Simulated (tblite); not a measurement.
# C2H3Cl3Mo: geometry relaxation

The run: geometry relaxation of C2H3Cl3Mo (Mo(CMe)Cl3), SMILES C[C]#[Mo]([Cl])([Cl])[Cl]. Method and program: GFN1-xTB, R-SCC (tblite 0.8.0).

The geometry comes from this level: GFN2-xTB.

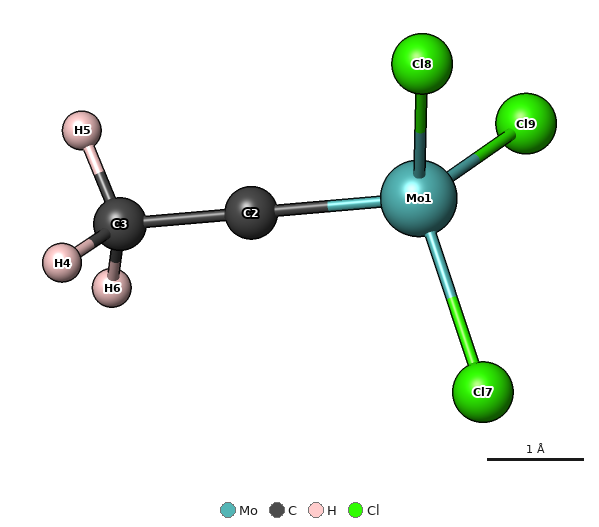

The starting structure (ball-and-stick view, seen at a tilt; atoms are numbered from 1 in the order of the input). Sticks mark near contacts. Bond lengths as drawn: Cl–Mo 2.21 Å, C–C 1.43 Å, C–H 1.09 Å and C–Mo 1.83 Å.

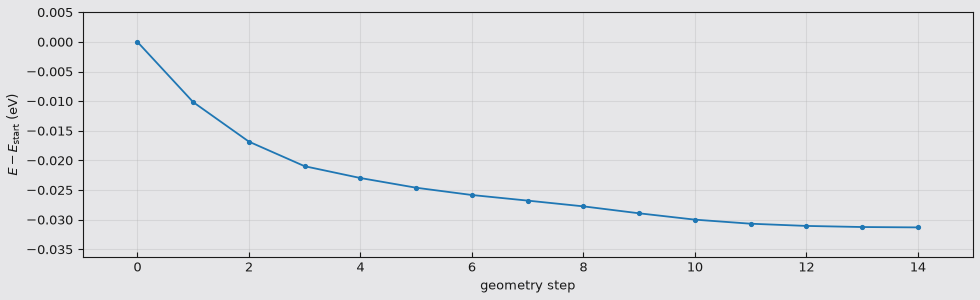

Progress of the relaxation, step by step (steps are counted from 0).

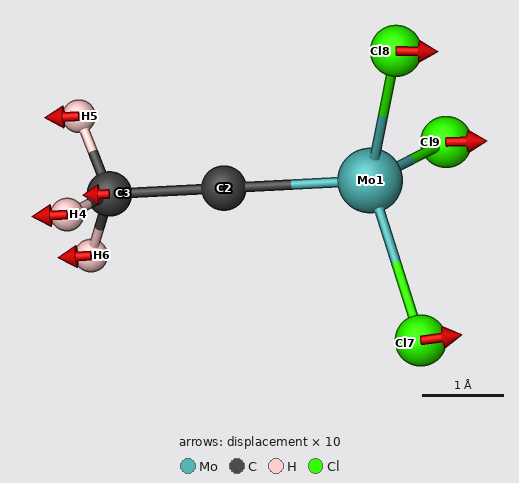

The starting structure with the displacements as red arrows, magnified 10 times (ball-and-stick view, seen at a tilt). The two geometries are laid on each other by the best rigid fit. The largest moves after the best rigid fit, 0.053 Å, are those of Cl7, Cl8 and Cl9. Largest moves by element: Cl 0.053 Å, H 0.045 Å, C 0.034 Å, Mo 0.007 Å. Among the contacts that change: C2–C3 1.434 → 1.469 Å, Mo1–Cl7 2.207 → 2.217 Å, Mo1–C2 1.832 → 1.838 Å. The energy falls by 0.031 eV in 14 geometry steps. The largest force component goes from 0.89 to 0.013 eV/Å. (Atoms are counted from 1 in the order of the input.)

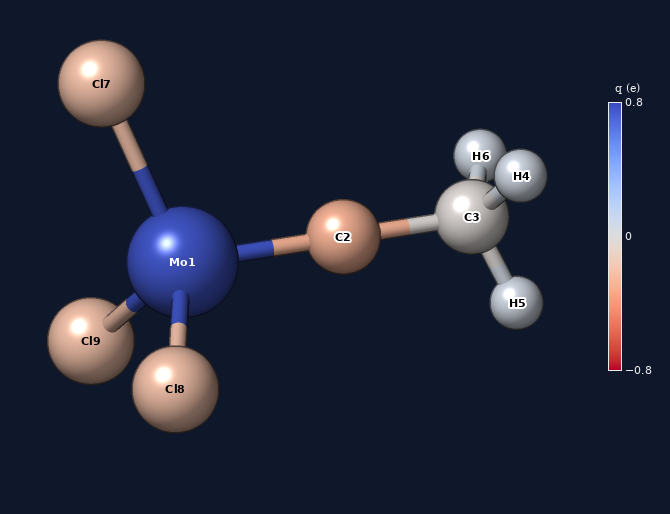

Mulliken charges, as the colour of each atom (ball-and-stick view, seen at a tilt; atoms are numbered from 1 in the order of the input). By element: Mo +0.76, C −0.29 to −0.02, H +0.05 and Cl −0.20 e.

These pictures come from the run below.

### Input (calc.py)
```python
# GFN1-xTB geometry optimisation with ASE
import json
import numpy as np
from ase import Atoms
from tblite.ase import TBLite
from ase.units import Debye
from ase.optimize import BFGS

mol = Atoms(
    symbols=["Mo", "C", "C", "H", "H", "H", "Cl", "Cl", "Cl"],
    positions=[
        [0.007020, 0.007300, -1.569720],
        [-0.000120, -0.002730, 0.262190],
        [-0.006110, -0.007330, 1.696460],
        [0.520450, 0.867350, 2.081280],
        [-1.030210, 0.011720, 2.072740],
        [0.485930, -0.903440, 2.077460],
        [2.122250, 0.015610, -2.199580],
        [-1.055440, 1.835400, -2.201420],
        [-1.043760, -1.823870, -2.219420],
    ],
)
start = mol.get_positions()

mol.calc = TBLite(method="GFN1-xTB", verbosity=0)
opt = BFGS(mol, trajectory="opt.traj", logfile="-")
done = opt.run(fmax=0.02, steps=400)
print("converged:", done, "after", opt.nsteps, "steps")
print(f"Potential energy: {mol.get_potential_energy():.6f} eV")
print(f"Dipole: {np.linalg.norm(mol.get_dipole_moment()) / Debye:.4f} D")
for a, q in zip(mol, mol.get_charges()):
    print(f"{a.symbol}{a.index + 1} {q:+.4f}")
print("Final positions (angstrom):")
for a in mol:
    print(f"{a.symbol:<2} {a.x:12.6f} {a.y:12.6f} {a.z:12.6f}")
print(f"largest displacement {np.linalg.norm(mol.positions - start, axis=1).max():.4f} angstrom")
json.dump(dict(energy=mol.get_potential_energy(), forces=mol.get_forces().tolist(), dipole=mol.get_dipole_moment().tolist(), charges=mol.get_charges().tolist(),
               symbols=mol.get_chemical_symbols(), start=start.tolist(), final=mol.positions.tolist(), success=bool(done)), open("results.json", "w"))
```

Command:
```bash
python calc.py
```

### The program's output
```
Step     Time          Energy          fmax
BFGS:    0 20:16:13     -564.778237        0.890300
BFGS:    1 20:16:13     -564.788393        0.652142
BFGS:    2 20:16:13     -564.795064        0.166929
BFGS:    3 20:16:13     -564.799210        0.119694
BFGS:    4 20:16:13     -564.801202        0.148329
BFGS:    5 20:16:13     -564.802838        0.096747
BFGS:    6 20:16:13     -564.804067        0.099014
BFGS:    7 20:16:13     -564.805011        0.102371
BFGS:    8 20:16:13     -564.805981        0.084738
BFGS:    9 20:16:13     -564.807153        0.111501
BFGS:   10 20:16:13     -564.808222        0.094832
BFGS:   11 20:16:13     -564.808908        0.062594
BFGS:   12 20:16:13     -564.809282        0.055306
BFGS:   13 20:16:13     -564.809467        0.028448
BFGS:   14 20:16:13     -564.809531        0.014110
converged: True after 14 steps
Potential energy: -564.809531 eV
Dipole: 1.5780 D
Mo1 +0.7578
C2 -0.2852
C3 -0.0204
H4 +0.0506
H5 +0.0506
H6 +0.0506
Cl7 -0.2014
Cl8 -0.2013
Cl9 -0.2013
Final positions (angstrom):
Mo     0.005956     0.005922    -1.576464
C     -0.000279    -0.001912     0.261869
C     -0.006289    -0.007065     1.730712
H      0.520642     0.867433     2.126361
H     -1.030791     0.011519     2.116684
H      0.486218    -0.904139     2.120066
Cl     2.117849     0.016250    -2.252405
Cl    -1.052232     1.832677    -2.254621
Cl    -1.041064    -1.820675    -2.272213
largest displacement 0.0534 angstrom
```

### Trajectory as extended XYZ (Å, eV, eV/Å), 15 frames, from step=0 to step=14
```
9
Properties=species:S:1:pos:R:3:forces:R:3 step=0 energy=-564.77824
Mo    0.0070    0.0073   -1.5697   -0.0141  -0.0255  -0.0434
C    -0.0001   -0.0027    0.2622    0.0054   0.0014  -0.8903
C    -0.0061   -0.0073    1.6965   -0.0101   0.0012   0.7979
H     0.5204    0.8673    2.0813    0.0524   0.0857   0.1596
H    -1.0302    0.0117    2.0727   -0.0983   0.0017   0.1550
H     0.4859   -0.9034    2.0775    0.0502  -0.0901   0.1536
Cl    2.1223    0.0156   -2.1996    0.1740   0.0025  -0.1122
Cl   -1.0554    1.8354   -2.2014   -0.0860   0.1538  -0.1134
Cl   -1.0438   -1.8239   -2.2194   -0.0736  -0.1305  -0.1067
9
Properties=species:S:1:pos:R:3:forces:R:3 step=1 energy=-564.78839
Mo    0.0068    0.0069   -1.5703   -0.0057  -0.0108  -0.6520
C     0.0000   -0.0027    0.2495   -0.0005  -0.0031   0.4697
C    -0.0063   -0.0073    1.7079    0.0000   0.0014  -0.0306
H     0.5212    0.8686    2.0836    0.0580   0.0957   0.1720
H    -1.0316    0.0117    2.0749   -0.1146   0.0020   0.1689
H     0.4867   -0.9047    2.0796    0.0545  -0.0989   0.1658
Cl    2.1247    0.0157   -2.2012    0.1154   0.0019  -0.0983
Cl   -1.0567    1.8376   -2.2030   -0.0564   0.1023  -0.0991
Cl   -1.0448   -1.8257   -2.2209   -0.0507  -0.0905  -0.0963
9
Properties=species:S:1:pos:R:3:forces:R:3 step=2 energy=-564.79506
Mo    0.0067    0.0067   -1.5788   -0.0026  -0.0038  -0.1392
C     0.0000   -0.0027    0.2505    0.0006  -0.0002   0.0972
C    -0.0063   -0.0073    1.7119    0.0027   0.0004  -0.1038
H     0.5222    0.8703    2.0866    0.0297   0.0492   0.1567
H    -1.0336    0.0118    2.0779   -0.0614   0.0010   0.1547
H     0.4876   -0.9065    2.0826    0.0277  -0.0505   0.1510
Cl    2.1271    0.0157   -2.2030    0.1082   0.0017  -0.1050
Cl   -1.0579    1.8397   -2.2049   -0.0527   0.0953  -0.1055
Cl   -1.0459   -1.8276   -2.2228   -0.0521  -0.0930  -0.1061
9
Properties=species:S:1:pos:R:3:forces:R:3 step=3 energy=-564.79921
Mo    0.0065    0.0064   -1.5856    0.0014   0.0042   0.1196
C     0.0000   -0.0027    0.2497    0.0007   0.0016  -0.0522
C    -0.0063   -0.0073    1.7140    0.0008   0.0004  -0.0790
H     0.5235    0.8724    2.0922   -0.0245  -0.0408   0.1007
H    -1.0362    0.0118    2.0835    0.0460  -0.0011   0.0992
H     0.4889   -0.9087    2.0880   -0.0228   0.0412   0.0965
Cl    2.1314    0.0158   -2.2068    0.0552   0.0012  -0.0936
Cl   -1.0599    1.8435   -2.2087   -0.0261   0.0488  -0.0939
Cl   -1.0478   -1.8311   -2.2264   -0.0307  -0.0555  -0.0972
9
Properties=species:S:1:pos:R:3:forces:R:3 step=4 energy=-564.80120
Mo    0.0064    0.0063   -1.5882    0.0025   0.0059   0.1482
C     0.0001   -0.0027    0.2488    0.0003   0.0021  -0.0584
C    -0.0063   -0.0072    1.7144    0.0001   0.0004  -0.0222
H     0.5238    0.8728    2.0972   -0.0499  -0.0828   0.0556
H    -1.0368    0.0118    2.0884    0.0962  -0.0020   0.0545
H     0.4891   -0.9092    2.0928   -0.0465   0.0840   0.0525
Cl    2.1347    0.0158   -2.2106   -0.0012   0.0008  -0.0756
Cl   -1.0615    1.8464   -2.2125    0.0021  -0.0003  -0.0757
Cl   -1.0494   -1.8340   -2.2303   -0.0036  -0.0081  -0.0790
9
Properties=species:S:1:pos:R:3:forces:R:3 step=5 energy=-564.80284
Mo    0.0064    0.0063   -1.5889    0.0015   0.0037   0.0913
C     0.0001   -0.0027    0.2483   -0.0004   0.0020  -0.0193
C    -0.0063   -0.0072    1.7143   -0.0003   0.0004   0.0319
H     0.5230    0.8716    2.1025   -0.0487  -0.0808   0.0207
H    -1.0354    0.0118    2.0936    0.0947  -0.0020   0.0197
H     0.4884   -0.9079    2.0979   -0.0453   0.0819   0.0185
Cl    2.1374    0.0159   -2.2153   -0.0579   0.0005  -0.0537
Cl   -1.0628    1.8488   -2.2172    0.0304  -0.0492  -0.0538
Cl   -1.0508   -1.8365   -2.2351    0.0260   0.0436  -0.0554
9
Properties=species:S:1:pos:R:3:forces:R:3 step=6 energy=-564.80407
Mo    0.0064    0.0064   -1.5883   -0.0004  -0.0005   0.0149
C     0.0001   -0.0026    0.2485   -0.0010   0.0016   0.0237
C    -0.0063   -0.0072    1.7144   -0.0003   0.0003   0.0556
H     0.5216    0.8691    2.1071   -0.0230  -0.0382   0.0056
H    -1.0326    0.0117    2.0980    0.0452  -0.0011   0.0046
H     0.4870   -0.9054    2.1022   -0.0213   0.0383   0.0040
Cl    2.1382    0.0159   -2.2200   -0.0921   0.0003  -0.0363
Cl   -1.0631    1.8496   -2.2219    0.0473  -0.0786  -0.0364
Cl   -1.0513   -1.8375   -2.2399    0.0456   0.0780  -0.0358
9
Properties=species:S:1:pos:R:3:forces:R:3 step=7 energy=-564.80501
Mo    0.0064    0.0064   -1.5872   -0.0022  -0.0041  -0.0314
C     0.0001   -0.0025    0.2492   -0.0013   0.0012   0.0473
C    -0.0063   -0.0072    1.7150    0.0000   0.0001   0.0515
H     0.5201    0.8666    2.1105    0.0103   0.0170   0.0052
H    -1.0297    0.0117    2.1014   -0.0194   0.0001   0.0040
H     0.4856   -0.9029    2.1055    0.0097  -0.0181   0.0037
Cl    2.1369    0.0160   -2.2242   -0.0965   0.0003  -0.0274
Cl   -1.0624    1.8485   -2.2261    0.0493  -0.0822  -0.0277
Cl   -1.0507   -1.8366   -2.2442    0.0500   0.0857  -0.0253
9
Properties=species:S:1:pos:R:3:forces:R:3 step=8 energy=-564.80598
Mo    0.0064    0.0064   -1.5858   -0.0032  -0.0061  -0.0403
C     0.0001   -0.0024    0.2505   -0.0013   0.0007   0.0539
C    -0.0063   -0.0071    1.7164    0.0003   0.0000   0.0372
H     0.5188    0.8645    2.1140    0.0401   0.0662   0.0079
H    -1.0272    0.0116    2.1048   -0.0772   0.0012   0.0067
H     0.4845   -0.9008    2.1087    0.0374  -0.0682   0.0065
Cl    2.1336    0.0160   -2.2288   -0.0763   0.0002  -0.0248
Cl   -1.0606    1.8458   -2.2308    0.0389  -0.0647  -0.0253
Cl   -1.0492   -1.8340   -2.2489    0.0413   0.0707  -0.0217
9
Properties=species:S:1:pos:R:3:forces:R:3 step=9 energy=-564.80715
Mo    0.0063    0.0063   -1.5841   -0.0031  -0.0056  -0.0126
C     0.0000   -0.0022    0.2525   -0.0011   0.0002   0.0505
C    -0.0063   -0.0071    1.7190    0.0004  -0.0002   0.0240
H     0.5180    0.8631    2.1184    0.0576   0.0951   0.0055
H    -1.0256    0.0115    2.1090   -0.1114   0.0018   0.0047
H     0.4837   -0.8995    2.1128    0.0536  -0.0975   0.0043
Cl    2.1281    0.0161   -2.2352   -0.0331   0.0001  -0.0263
Cl   -1.0577    1.8412   -2.2372    0.0170  -0.0275  -0.0269
Cl   -1.0464   -1.8293   -2.2553    0.0199   0.0336  -0.0233
9
Properties=species:S:1:pos:R:3:forces:R:3 step=10 energy=-564.80822
Mo    0.0061    0.0061   -1.5824   -0.0014  -0.0020   0.0352
C    -0.0001   -0.0021    0.2550   -0.0008  -0.0001   0.0436
C    -0.0063   -0.0071    1.7226    0.0002  -0.0003   0.0223
H     0.5181    0.8634    2.1229    0.0491   0.0807  -0.0056
H    -1.0260    0.0115    2.1133   -0.0947   0.0014  -0.0056
H     0.4839   -0.8998    2.1170    0.0455  -0.0826  -0.0064
Cl    2.1221    0.0162   -2.2421    0.0139   0.0000  -0.0282
Cl   -1.0545    1.8361   -2.2442   -0.0068   0.0127  -0.0289
Cl   -1.0433   -1.8242   -2.2621   -0.0050  -0.0097  -0.0264
9
Properties=species:S:1:pos:R:3:forces:R:3 step=11 energy=-564.80891
Mo    0.0060    0.0059   -1.5807    0.0005   0.0019   0.0626
C    -0.0002   -0.0020    0.2573   -0.0006  -0.0002   0.0376
C    -0.0063   -0.0070    1.7260   -0.0003  -0.0004   0.0271
H     0.5191    0.8649    2.1257    0.0227   0.0368  -0.0174
H    -1.0278    0.0115    2.1160   -0.0433   0.0005  -0.0164
H     0.4848   -0.9015    2.1196    0.0208  -0.0377  -0.0174
Cl    2.1184    0.0162   -2.2473    0.0358  -0.0002  -0.0253
Cl   -1.0526    1.8331   -2.2494   -0.0179   0.0312  -0.0260
Cl   -1.0414   -1.8211   -2.2672   -0.0177  -0.0319  -0.0249
9
Properties=species:S:1:pos:R:3:forces:R:3 step=12 energy=-564.80928
Mo    0.0059    0.0058   -1.5791    0.0014   0.0036   0.0552
C    -0.0002   -0.0019    0.2592   -0.0005  -0.0002   0.0300
C    -0.0063   -0.0070    1.7284   -0.0005  -0.0003   0.0269
H     0.5201    0.8665    2.1267   -0.0004  -0.0014  -0.0205
H    -1.0297    0.0115    2.1170    0.0014  -0.0004  -0.0191
H     0.4857   -0.9032    2.1205   -0.0006   0.0012  -0.0201
Cl    2.1173    0.0163   -2.2502    0.0306  -0.0003  -0.0171
Cl   -1.0520    1.8322   -2.2524   -0.0154   0.0266  -0.0179
Cl   -1.0408   -1.8201   -2.2701   -0.0160  -0.0288  -0.0173
9
Properties=species:S:1:pos:R:3:forces:R:3 step=13 energy=-564.80947
Mo    0.0059    0.0059   -1.5775    0.0011   0.0029   0.0283
C    -0.0003   -0.0019    0.2609   -0.0004  -0.0001   0.0179
C    -0.0063   -0.0071    1.7300   -0.0005  -0.0002   0.0186
H     0.5206    0.8674    2.1267   -0.0097  -0.0166  -0.0146
H    -1.0307    0.0115    2.1170    0.0192  -0.0007  -0.0131
H     0.4862   -0.9041    2.1204   -0.0091   0.0166  -0.0140
Cl    2.1175    0.0163   -2.2518    0.0140  -0.0004  -0.0076
Cl   -1.0520    1.8323   -2.2540   -0.0071   0.0122  -0.0083
Cl   -1.0409   -1.8203   -2.2716   -0.0074  -0.0138  -0.0073
9
Properties=species:S:1:pos:R:3:forces:R:3 step=14 energy=-564.80953
Mo    0.0060    0.0059   -1.5765    0.0004   0.0014   0.0057
C    -0.0003   -0.0019    0.2619   -0.0004  -0.0001   0.0063
C    -0.0063   -0.0071    1.7307   -0.0004  -0.0002   0.0074
H     0.5206    0.8674    2.1264   -0.0065  -0.0112  -0.0057
H    -1.0308    0.0115    2.1167    0.0128  -0.0005  -0.0044
H     0.4862   -0.9041    2.1201   -0.0061   0.0110  -0.0053
Cl    2.1178    0.0163   -2.2524    0.0018  -0.0004  -0.0014
Cl   -1.0522    1.8327   -2.2546   -0.0010   0.0018  -0.0021
Cl   -1.0411   -1.8207   -2.2722   -0.0006  -0.0018  -0.0006
```

### Summary

```json
{"quantity": "outcome", "value": "converged"}
{"quantity": "total energy", "value": "−20.756367 hartree"}
{"quantity": "largest force", "value": "0.014 eV/Å"}
{"quantity": "dipole moment", "value": "1.58 D"}
{"quantity": "hardware", "value": "1 thread of AMD EPYC (Zen 5), 16 GiB of memory available, shared host"}
{"quantity": "peak memory", "value": "0.11 GiB"}
```

### Notes

Settings noted for this run: fmax.

Timing: the tblite run behind this (9 atoms in its input) needed 0.42 s of wall time on one thread of AMD EPYC 9R45 (Zen 5). The machine was shared with other jobs.
